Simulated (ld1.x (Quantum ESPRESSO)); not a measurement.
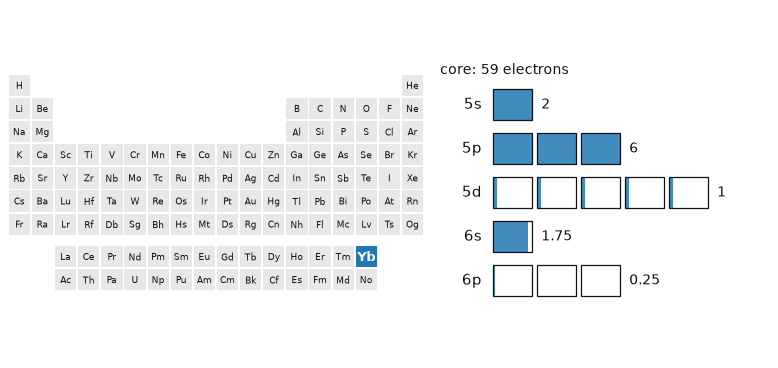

Left, the place of ytterbium in the periodic table; right, the valence shells of the reference configuration: a box for each of the 2l + 1 orbitals, shaded by the share of the shell that is filled, with the electron count at the right.

# Run report: Yb, pseudopotential generation (part 1 of 2)

Ytterbium (Yb, Z = 70), core [Kr] 4d10 4f13, reference valence 5s2 5p6 5d1 6s1.75 6p0.25, valence charge 11. Computed at this level: PAW potential, PBEsol, fully relativistic, made with ld1.x (Quantum ESPRESSO) 7.5.

## Input
```
 &input
   title='Yb', zed=70., rel=2, dft='PBESOL', iswitch=3,
   config='[Xe] 4f13 5d1 6s1.75 6p0.25', rel_dist='average',
   nld=5, rlderiv=3.15, eminld=-6.0, emaxld=5.0, deld=0.02
 /
 &inputp
   pseudotype=3, lpaw=.true., tm=.true., lloc=-1, rcloc=2.25,
   nlcc=.false.,
   which_augfun='BESSEL', rmatch_augfun=1.80,
   file_pseudopw='Yb.UPF', file_wfcaegen='ae.wfc', file_wfcncgen='nc.wfc', file_beta='beta', file_chi='chi', file_wfcusgen='us.wfc'
 /
6
5S  1  0   2.00   0.00  1.55  1.65  0.0
6S  2  0   1.75   0.00  1.55  1.65  0.0
5P  2  1   6.00   0.00  2.20  2.55  0.0
6P  3  1   0.25   0.00  2.20  2.55  0.0
5D  3  2   1.00   0.00  2.30  2.90  0.0
5D  3  2   0.00   0.70  2.30  2.90  0.0
 &test
   configts(1)='5s2 5p6 5d1 6s1.75 6p0.25'
 /
```

## Input of the test run
```
 &input
   title='Yb', zed=70., rel=2, dft='PBESOL', iswitch=2,
   config='[Xe] 4f13 5d1 6s1.75 6p0.25', rel_dist='average'
 /
 &test
   file_pseudo='Yb.UPF', nconf=8,
   configts(1)='5s2 5p6 5d1 6s1.75 6p0.25',
   configts(2)='5s2 5p6 5d1 6s2 6p0',
   configts(3)='5s2 5p6 5d1 6s1 6p0',
   configts(4)='5s2 5p6 5d1 6s0 6p0',
   configts(5)='5s2 5p6 5d1 6s0 6p1',
   configts(6)='5s2 5p6 5d2 6s1 6p0',
   configts(7)='5s2 5p6 5d0 6s0 6p0',
   configts(8)='5s1 5p6 5d1 6s2 6p0'
 /
```

Hardware: 1 CPU thread, shared host.

Run as:
```bash
ld1.x < Yb.in > Yb.out
```

## Log
```
     Program LD1 v.7.5
     --------------------------- All-electron run ----------------------------

     Yb
     dirac relativistic calculation

     atomic number is 70.00
     dft =PBESOL   lsd =0 sic =0 latt =0  beta=0.20 tr2=1.0E-14
     Exchange-correlation= PBESOL
                           (   1   4  10   8   0   0   0)
     mesh =1269 r(mesh) =  99.63413 a.u. xmin = -7.00 dx = 0.01250
     1 Ry =  13.60569312 eV, c = 137.03599908

     n l j   nl                  e(Ry)          e(Ha)          e(eV)
     Spin orbit split results
     1 0 0.5 1S 1( 2.00)     -4494.6075     -2247.3038    -61152.2509
     2 0 0.5 2S 1( 2.00)      -761.5277      -380.7638    -10361.1116
     2 1 0.5 2P 1( 2.00)      -726.3773      -363.1887     -9882.8670
     2 1 1.5 2P 1( 4.00)      -649.4653      -324.7327     -8836.4261
     3 0 0.5 3S 1( 2.00)      -172.1116       -86.0558     -2341.6971
     3 1 0.5 3P 1( 2.00)      -156.6092       -78.3046     -2130.7772
     3 1 1.5 3P 1( 4.00)      -140.2885       -70.1443     -1908.7226
     4 0 0.5 4S 1( 2.00)       -34.3154       -17.1577      -466.8846
     4 1 0.5 4P 1( 2.00)       -28.0447       -14.0223      -381.5671
     4 1 1.5 4P 1( 4.00)       -24.3346       -12.1673      -331.0892
     3 2 1.5 3D 1( 4.00)      -113.9087       -56.9543     -1549.8063
     3 2 2.5 3D 1( 6.00)      -110.3426       -55.1713     -1501.2874
     5 0 0.5 5S 1( 2.00)        -4.3814        -2.1907       -59.6115
     5 1 0.5 5P 1( 2.00)        -2.6491        -1.3246       -36.0429
     5 1 1.5 5P 1( 4.00)        -2.1722        -1.0861       -29.5543
     4 2 1.5 4D 1( 4.00)       -14.0215        -7.0108      -190.7726
     4 2 2.5 4D 1( 6.00)       -13.3444        -6.6722      -181.5593
     4 3 2.5 4F 1( 5.57)        -0.7907        -0.3953       -10.7579
     4 3 3.5 4F 1( 7.43)        -0.6884        -0.3442        -9.3659
     5 2 1.5 5D 1( 0.40)        -0.1737        -0.0868        -2.3630
     5 2 2.5 5D 1( 0.60)        -0.1499        -0.0750        -2.0396
     6 0 0.5 6S 1( 1.75)        -0.3537        -0.1769        -4.8124
     6 1 0.5 6P 1( 0.08)        -0.1274        -0.0637        -1.7331
     6 1 1.5 6P 1( 0.17)        -0.1031        -0.0515        -1.4021
     Averaged results
     1 0     1S 1( 2.00)     -4494.6075     -2247.3038    -61152.2509
     2 0     2S 1( 2.00)      -761.5277      -380.7638    -10361.1116
     2 1     2P 1( 6.00)      -675.1027      -337.5513     -9185.2397
     3 0     3S 1( 2.00)      -172.1116       -86.0558     -2341.6971
     3 1     3P 1( 6.00)      -145.7288       -72.8644     -1982.7408
     4 0     4S 1( 2.00)       -34.3154       -17.1577      -466.8846
     4 1     4P 1( 6.00)       -25.5713       -12.7856      -347.9152
     3 2     3D 1(10.00)      -111.7690       -55.8845     -1520.6950
     5 0     5S 1( 2.00)        -4.3814        -2.1907       -59.6115
     5 1     5P 1( 6.00)        -2.3312        -1.1656       -31.7172
     4 2     4D 1(10.00)       -13.6152        -6.8076      -185.2446
     4 3     4F 1(13.00)        -0.7322        -0.3661        -9.9625
     5 2     5D 1( 1.00)        -0.1594        -0.0797        -2.1690
     6 0     6S 1( 1.75)        -0.3537        -0.1769        -4.8124
     6 1     6P 1( 0.25)        -0.1112        -0.0556        -1.5124

     final scf error:  3.7E-15 reached in  36 iterations

     Etot =  -28142.736902 Ry,  -14071.368451 Ha, -382901.441927 eV

     Ekin =   31270.044392 Ry,   15635.022196 Ha,  425450.627934 eV
     Encl =  -69869.018468 Ry,  -34934.509234 Ha, -950616.424085 eV
     Eh   =   11035.859350 Ry,    5517.929675 Ha,  150150.515658 eV
     Exc  =    -579.622175 Ry,    -289.811087 Ha,   -7886.161434 eV

     normalization and overlap integrals

     s(1S/1S) =  1.000000  <r> =   0.0197  <r2> =    0.0005  r(max) =   0.0125
     s(2S/2S) =  1.000000  <r> =   0.0828  <r2> =    0.0082  r(max) =   0.0708
     s(2P/2P) =  1.000000  <r> =   0.0687  <r2> =    0.0059  r(max) =   0.0531
     s(2P/2P) =  1.000000  <r> =   0.0762  <r2> =    0.0071  r(max) =   0.0594
     s(3S/3S) =  1.000000  <r> =   0.2163  <r2> =    0.0536  r(max) =   0.1997
     s(3P/3P) =  1.000000  <r> =   0.2061  <r2> =    0.0495  r(max) =   0.1876
     s(3P/3P) =  1.000000  <r> =   0.2202  <r2> =    0.0562  r(max) =   0.1997
     s(4S/4S) =  1.000000  <r> =   0.4875  <r2> =    0.2686  r(max) =   0.4557
     s(4P/4P) =  1.000000  <r> =   0.4952  <r2> =    0.2794  r(max) =   0.4557
     s(4P/4P) =  1.000000  <r> =   0.5275  <r2> =    0.3168  r(max) =   0.4851
     s(3D/3D) =  1.000000  <r> =   0.1935  <r2> =    0.0440  r(max) =   0.1575
     s(3D/3D) =  1.000000  <r> =   0.1979  <r2> =    0.0459  r(max) =   0.1615
     s(5S/5S) =  1.000000  <r> =   1.1927  <r2> =    1.6028  r(max) =   1.0661
     s(5P/5P) =  1.000000  <r> =   1.3389  <r2> =    2.0413  r(max) =   1.1491
     s(5P/5P) =  1.000000  <r> =   1.4508  <r2> =    2.4011  r(max) =   1.2386
     s(4D/4D) =  1.000000  <r> =   0.5521  <r2> =    0.3541  r(max) =   0.4851
     s(4D/4D) =  1.000000  <r> =   0.5635  <r2> =    0.3688  r(max) =   0.4973
     s(4F/4F) =  1.000000  <r> =   0.7327  <r2> =    0.7124  r(max) =   0.4790
     s(4F/4F) =  1.000000  <r> =   0.7484  <r2> =    0.7486  r(max) =   0.4851
     s(5D/5D) =  1.000000  <r> =   2.7520  <r2> =    9.5875  r(max) =   1.8022
     s(5D/5D) =  1.000000  <r> =   2.9040  <r2> =   10.7244  r(max) =   1.8711
     s(6S/6S) =  1.000000  <r> =   3.6600  <r2> =   15.2628  r(max) =   3.0849
     s(6P/6P) =  1.000000  <r> =   4.9915  <r2> =   28.9327  r(max) =   4.0613
     s(6P/6P) =  1.000000  <r> =   5.4450  <r2> =   34.4839  r(max) =   4.3776

     ------------------------ End of All-electron run ------------------------

     --------------------- Generating PAW atomic setup --------------------

      Generating local potential from pseudized AE potential:
      Matching radius rcloc =   2.2500

      Local pseudo, rcloc= 2.229 Estimated cut-off energy=     5.02 Ry

      Computing core charge for PAW:

       r > 0.95 : true rho core
       r < 0.95 : rho core = a sin(br)/r    a=  25.64  b=   2.76

      Integrated core pseudo-charge :  12.95

     Fully relativistic calculation: |psi|^2

     Wfc 5S LC norm =  0.99966487 SC norm =  0.00033513 missing  0.00000000
     Speed at rcutus      0.637 a.u.,  v/c =  0.004648,  (v/c)^2 = -0.00002160

     Wfc 6S LC norm =  0.99996571 SC norm =  0.00003241 missing  0.00000188
     Speed at rcutus      0.270 a.u.,  v/c =  0.001971,  (v/c)^2 =  0.00000389

     Wfc 5P LC norm =  0.99973529 SC norm =  0.00026469 missing  0.00000001
     Speed at rcutus      0.299 a.u.,  v/c =  0.002179,  (v/c)^2 = -0.00000475

     Wfc 5P LC norm =  0.99977334 SC norm =  0.00022658 missing  0.00000008
     Speed at rcutus      0.310 a.u.,  v/c =  0.002261,  (v/c)^2 = -0.00000511

     Wfc 6P LC norm =  0.99998248 SC norm =  0.00001727 missing  0.00000026
     Speed at rcutus      0.327 a.u.,  v/c =  0.002387,  (v/c)^2 =  0.00000570

     Wfc 6P LC norm =  0.99998509 SC norm =  0.00001241 missing  0.00000250
     Speed at rcutus      0.256 a.u.,  v/c =  0.001870,  (v/c)^2 =  0.00000350

     Wfc 5D LC norm =  0.99993110 SC norm =  0.00006886 missing  0.00000004
     Speed at rcutus      0.415 a.u.,  v/c =  0.003030,  (v/c)^2 =  0.00000918

     Wfc 5D LC norm =  0.99993781 SC norm =  0.00005908 missing  0.00000311
     Speed at rcutus      0.426 a.u.,  v/c =  0.003110,  (v/c)^2 =  0.00000967
      Wfc-us  5S rcutus= 1.651  Estimated cut-off energy=    19.38 Ry
      Wfc-us  6S rcutus= 1.651  Estimated cut-off energy=    36.40 Ry
      Wfc-us  5P rcutus= 2.526  Estimated cut-off energy=    13.78 Ry
      Wfc-us  5P rcutus= 2.526  Estimated cut-off energy=    13.56 Ry
      Wfc-us  6P rcutus= 2.526  Estimated cut-off energy=    25.87 Ry
      Wfc-us  6P rcutus= 2.526  Estimated cut-off energy=    25.41 Ry
      Wfc-us  5D rcutus= 2.934  Estimated cut-off energy=    13.30 Ry
      Wfc-us  5D rcutus= 2.934  Estimated cut-off energy=    13.24 Ry
      Wfc-us  5D rcutus= 2.934  Estimated cut-off energy=    22.46 Ry
      Wfc-us  5D rcutus= 2.934  Estimated cut-off energy=    21.74 Ry

     Required augmentation: BESSEL   radius:    1.800000
     Suggested rho cutoff for augmentation:  30.57 Ry

     Estimated PAW energy = -645.450502 Ryd

     The PAW screened D coefficients
     3.62192     1.14922     0.00000     0.00000     0.00000     0.00000
     0.00000     0.00000     0.00000     0.00000
     1.14922     0.34042     0.00000     0.00000     0.00000     0.00000
     0.00000     0.00000     0.00000     0.00000
     0.00000     0.00000    -1.69045     0.00000     0.38784     0.00000
     0.00000     0.00000     0.00000     0.00000
     0.00000     0.00000     0.00000    -0.97059     0.00000     0.34787
     0.00000     0.00000     0.00000     0.00000
     0.00000     0.00000     0.38784     0.00000    -0.01963     0.00000
     0.00000     0.00000     0.00000     0.00000
     0.00000     0.00000     0.00000     0.34787     0.00000     0.04602
     0.00000     0.00000     0.00000     0.00000
     0.00000     0.00000     0.00000     0.00000     0.00000     0.00000
    -0.14758     0.00000    -0.03831     0.00000
     0.00000     0.00000     0.00000     0.00000     0.00000     0.00000
     0.00000    -0.11733     0.00000    -0.03211
     0.00000     0.00000     0.00000     0.00000     0.00000     0.00000
    -0.03831     0.00000    -0.11817     0.00000
     0.00000     0.00000     0.00000     0.00000     0.00000     0.00000
     0.00000    -0.03211     0.00000    -0.06256

     The PAW descreened D coefficients (US)
     0.88426     0.22670     0.00000     0.00000     0.00000     0.00000
     0.00000     0.00000     0.00000     0.00000
     0.22670     0.04053     0.00000     0.00000     0.00000     0.00000
     0.00000     0.00000     0.00000     0.00000
     0.00000     0.00000     2.84076     0.00000    -0.95040     0.00000
     0.00000     0.00000     0.00000     0.00000
     0.00000     0.00000     0.00000     2.33002     0.00000    -0.67766
     0.00000     0.00000     0.00000     0.00000
     0.00000     0.00000    -0.95040     0.00000    -1.92548     0.00000
     0.00000     0.00000     0.00000     0.00000
     0.00000     0.00000     0.00000    -0.67766     0.00000    -1.11645
     0.00000     0.00000     0.00000     0.00000
     0.00000     0.00000     0.00000     0.00000     0.00000     0.00000
     1.53878     0.00000     0.72921     0.00000
     0.00000     0.00000     0.00000     0.00000     0.00000     0.00000
     0.00000     1.31723     0.00000     0.78541
     0.00000     0.00000     0.00000     0.00000     0.00000     0.00000
     0.72921     0.00000    -0.04610     0.00000
     0.00000     0.00000     0.00000     0.00000     0.00000     0.00000
     0.00000     0.78541     0.00000     0.28493

     ------------------- End of pseudopotential generation -------------------

     --------------------------- All-electron run ----------------------------

     Yb
     dirac relativistic calculation

     atomic number is 70.00
     dft = SLA  PW   PSX  PSC   lsd =0 sic =0 latt =0  beta=0.20 tr2=1.0E-14
     Exchange-correlation=  SLA  PW   PSX  PSC
                           (   1   4  10   8   0   0   0)
     mesh =1269 r(mesh) =  99.63413 a.u. xmin = -7.00 dx = 0.01250
     1 Ry =  13.60569312 eV, c = 137.03599908

     n l j   nl                  e(Ry)          e(Ha)          e(eV)
     Spin orbit split results
     1 0 0.5 1S 1( 2.00)     -4494.6075     -2247.3038    -61152.2509
     2 0 0.5 2S 1( 2.00)      -761.5277      -380.7638    -10361.1116
     2 1 0.5 2P 1( 2.00)      -726.3773      -363.1887     -9882.8670
     2 1 1.5 2P 1( 4.00)      -649.4653      -324.7327     -8836.4261
     3 0 0.5 3S 1( 2.00)      -172.1116       -86.0558     -2341.6971
     3 1 0.5 3P 1( 2.00)      -156.6092       -78.3046     -2130.7772
     3 1 1.5 3P 1( 4.00)      -140.2885       -70.1443     -1908.7226
     4 0 0.5 4S 1( 2.00)       -34.3154       -17.1577      -466.8846
     4 1 0.5 4P 1( 2.00)       -28.0447       -14.0223      -381.5671
     4 1 1.5 4P 1( 4.00)       -24.3346       -12.1673      -331.0892
     3 2 1.5 3D 1( 4.00)      -113.9087       -56.9543     -1549.8063
     3 2 2.5 3D 1( 6.00)      -110.3426       -55.1713     -1501.2874
     5 0 0.5 5S 1( 2.00)        -4.3814        -2.1907       -59.6115
     5 1 0.5 5P 1( 2.00)        -2.6491        -1.3246       -36.0429
     5 1 1.5 5P 1( 4.00)        -2.1722        -1.0861       -29.5543
     4 2 1.5 4D 1( 4.00)       -14.0215        -7.0108      -190.7726
     4 2 2.5 4D 1( 6.00)       -13.3444        -6.6722      -181.5593
     4 3 2.5 4F 1( 5.57)        -0.7907        -0.3953       -10.7579
     4 3 3.5 4F 1( 7.43)        -0.6884        -0.3442        -9.3659
     5 2 1.5 5D 1( 0.40)        -0.1737        -0.0868        -2.3630
     5 2 2.5 5D 1( 0.60)        -0.1499        -0.0750        -2.0396
     6 0 0.5 6S 1( 1.75)        -0.3537        -0.1769        -4.8124
     6 1 0.5 6P 1( 0.08)        -0.1274        -0.0637        -1.7331
     6 1 1.5 6P 1( 0.17)        -0.1031        -0.0515        -1.4021
     Averaged results
     1 0     1S 1( 2.00)     -4494.6075     -2247.3038    -61152.2509
     2 0     2S 1( 2.00)      -761.5277      -380.7638    -10361.1116
     2 1     2P 1( 6.00)      -675.1027      -337.5513     -9185.2397
     3 0     3S 1( 2.00)      -172.1116       -86.0558     -2341.6971
     3 1     3P 1( 6.00)      -145.7288       -72.8644     -1982.7408
     4 0     4S 1( 2.00)       -34.3154       -17.1577      -466.8846
     4 1     4P 1( 6.00)       -25.5713       -12.7856      -347.9152
     3 2     3D 1(10.00)      -111.7690       -55.8845     -1520.6950
     5 0     5S 1( 2.00)        -4.3814        -2.1907       -59.6115
     5 1     5P 1( 6.00)        -2.3312        -1.1656       -31.7172
     4 2     4D 1(10.00)       -13.6152        -6.8076      -185.2446
     4 3     4F 1(13.00)        -0.7322        -0.3661        -9.9625
     5 2     5D 1( 1.00)        -0.1594        -0.0797        -2.1690
     6 0     6S 1( 1.75)        -0.3537        -0.1769        -4.8124
     6 1     6P 1( 0.25)        -0.1112        -0.0556        -1.5124

     final scf error:  3.7E-15 reached in  36 iterations

     Etot =  -28142.736902 Ry,  -14071.368451 Ha, -382901.441927 eV

     Ekin =   31270.044392 Ry,   15635.022196 Ha,  425450.627934 eV
     Encl =  -69869.018468 Ry,  -34934.509234 Ha, -950616.424085 eV
     Eh   =   11035.859350 Ry,    5517.929675 Ha,  150150.515658 eV
     Exc  =    -579.622175 Ry,    -289.811087 Ha,   -7886.161434 eV

     normalization and overlap integrals

     s(1S/1S) =  1.000000  <r> =   0.0197  <r2> =    0.0005  r(max) =   0.0125
     s(2S/2S) =  1.000000  <r> =   0.0828  <r2> =    0.0082  r(max) =   0.0708
     s(2P/2P) =  1.000000  <r> =   0.0687  <r2> =    0.0059  r(max) =   0.0531
     s(2P/2P) =  1.000000  <r> =   0.0762  <r2> =    0.0071  r(max) =   0.0594
     s(3S/3S) =  1.000000  <r> =   0.2163  <r2> =    0.0536  r(max) =   0.1997
     s(3P/3P) =  1.000000  <r> =   0.2061  <r2> =    0.0495  r(max) =   0.1876
     s(3P/3P) =  1.000000  <r> =   0.2202  <r2> =    0.0562  r(max) =   0.1997
     s(4S/4S) =  1.000000  <r> =   0.4875  <r2> =    0.2686  r(max) =   0.4557
     s(4P/4P) =  1.000000  <r> =   0.4952  <r2> =    0.2794  r(max) =   0.4557
     s(4P/4P) =  1.000000  <r> =   0.5275  <r2> =    0.3168  r(max) =   0.4851
     s(3D/3D) =  1.000000  <r> =   0.1935  <r2> =    0.0440  r(max) =   0.1575
     s(3D/3D) =  1.000000  <r> =   0.1979  <r2> =    0.0459  r(max) =   0.1615
     s(5S/5S) =  1.000000  <r> =   1.1927  <r2> =    1.6028  r(max) =   1.0661
     s(5P/5P) =  1.000000  <r> =   1.3389  <r2> =    2.0413  r(max) =   1.1491
     s(5P/5P) =  1.000000  <r> =   1.4508  <r2> =    2.4011  r(max) =   1.2386
     s(4D/4D) =  1.000000  <r> =   0.5521  <r2> =    0.3541  r(max) =   0.4851
     s(4D/4D) =  1.000000  <r> =   0.5635  <r2> =    0.3688  r(max) =   0.4973
     s(4F/4F) =  1.000000  <r> =   0.7327  <r2> =    0.7124  r(max) =   0.4790
     s(4F/4F) =  1.000000  <r> =   0.7484  <r2> =    0.7486  r(max) =   0.4851
     s(5D/5D) =  1.000000  <r> =   2.7520  <r2> =    9.5875  r(max) =   1.8022
     s(5D/5D) =  1.000000  <r> =   2.9040  <r2> =   10.7244  r(max) =   1.8711
     s(6S/6S) =  1.000000  <r> =   3.6600  <r2> =   15.2628  r(max) =   3.0849
     s(6P/6P) =  1.000000  <r> =   4.9915  <r2> =   28.9327  r(max) =   4.0613
     s(6P/6P) =  1.000000  <r> =   5.4450  <r2> =   34.4839  r(max) =   4.3776

     ------------------------ End of All-electron run ------------------------

     Computing logarithmic derivative in   3.14330
     Message from routine run_pseudo:
     Warning: convergence not achieved
     Computing logarithmic derivative in   3.14330
     Computing the partial wave expansion
     R is outside the sphere for l=    0 j= 0.50
     R is outside the sphere for l=    0 j= 0.50
     R is outside the sphere for l=    1 j= 0.50
     R is outside the sphere for l=    1 j= 0.50
     R is outside the sphere for l=    1 j= 1.50
     R is outside the sphere for l=    1 j= 1.50
     R is outside the sphere for l=    2 j= 1.50
     R is outside the sphere for l=    2 j= 1.50
     R is outside the sphere for l=    2 j= 2.50
     R is outside the sphere for l=    2 j= 2.50

     ---------------------- Testing the pseudopotential ----------------------

     Yb
     dirac relativistic calculation

     atomic number is 70.00   valence charge is 11.00
     dft = SLA  PW   PSX  PSC   lsd =0 sic =0 latt =0  beta=0.20 tr2=1.0E-14
     mesh =1269 r(mesh) =  99.63413 xmin = -7.00 dx = 0.01250

     n l  j  nl             e AE (Ry)       e PS (Ry)    De AE-PS (Ry)
     1 0 0.5 5S   1( 2.00)       -4.38136       -4.38361        0.00225
     2 1 0.5 5P   1( 2.00)       -2.64911       -2.65159        0.00248
     2 1 1.5 5P   1( 4.00)       -2.17220       -2.17444        0.00224
     3 2 1.5 5D   1( 0.40)       -0.17368       -0.17397        0.00030
     3 2 2.5 5D   1( 0.60)       -0.14991       -0.15018        0.00027
     2 0 0.5 6S   1( 1.75)       -0.35371       -0.35359       -0.00012
     3 1 0.5 6P   1( 0.08)       -0.12738       -0.12748        0.00010
     3 1 1.5 6P   1( 0.17)       -0.10305       -0.10316        0.00011

     eps = 3.3E-12  iter =201

     Etot =  -28142.736902 Ry,  -14071.368451 Ha, -382901.441927 eV
     Etotps =  -645.450051 Ry,    -322.725026 Ha,   -8781.795324 eV

     Ekin =     177.633715 Ry,      88.816857 Ha,    2416.829810 eV
     Encl =    -304.625130 Ry,    -152.312565 Ha,   -4144.636036 eV
     Ehrt =      61.139838 Ry,      30.569919 Ha,     831.849876 eV
     Ecxc =    -579.598474 Ry,    -289.799237 Ha,   -7885.838974 eV

     ---------------------- End of pseudopotential test ----------------------
```

## Output of the test run (extracts)
```
     ---------------------- Testing the pseudopotential ----------------------

     Yb
     dirac relativistic calculation

     atomic number is 70.00   valence charge is 11.00
     dft =SLA  PW   PSX  PSC   lsd =0 sic =0 latt =0  beta=0.20 tr2=1.0E-14
     mesh =1269 r(mesh) =  99.63413 xmin = -7.00 dx = 0.01250

     n l  j  nl             e AE (Ry)       e PS (Ry)    De AE-PS (Ry)
     1 0 0.5 5S   1( 2.00)       -4.38136       -4.38361        0.00225
     2 1 0.5 5P   1( 2.00)       -2.64911       -2.65159        0.00248
     2 1 1.5 5P   1( 4.00)       -2.17220       -2.17444        0.00224
     3 2 1.5 5D   1( 0.40)       -0.17368       -0.17397        0.00030
     3 2 2.5 5D   1( 0.60)       -0.14991       -0.15018        0.00027
     2 0 0.5 6S   1( 1.75)       -0.35371       -0.35359       -0.00012
     3 1 0.5 6P   1( 0.08)       -0.12738       -0.12748        0.00010
     3 1 1.5 6P   1( 0.17)       -0.10305       -0.10316        0.00011

     eps = 4.9E-12  iter =201

     Etot =  -28142.736902 Ry,  -14071.368451 Ha, -382901.441927 eV
     Etotps =  -645.450050 Ry,    -322.725025 Ha,   -8781.795313 eV

     Ekin =     177.634125 Ry,      88.817063 Ha,    2416.835399 eV
     Encl =    -304.625534 Ry,    -152.312767 Ha,   -4144.641536 eV
     Ehrt =      61.139852 Ry,      30.569926 Ha,     831.850059 eV
     Ecxc =    -579.598493 Ry,    -289.799247 Ha,   -7885.839235 eV

     ---------------------- End of pseudopotential test ----------------------
```

(Continued in part 2.) Outcome of the run: generated.

Timing: the calculation behind this took 12 s of wall time on one thread (processor not recorded).
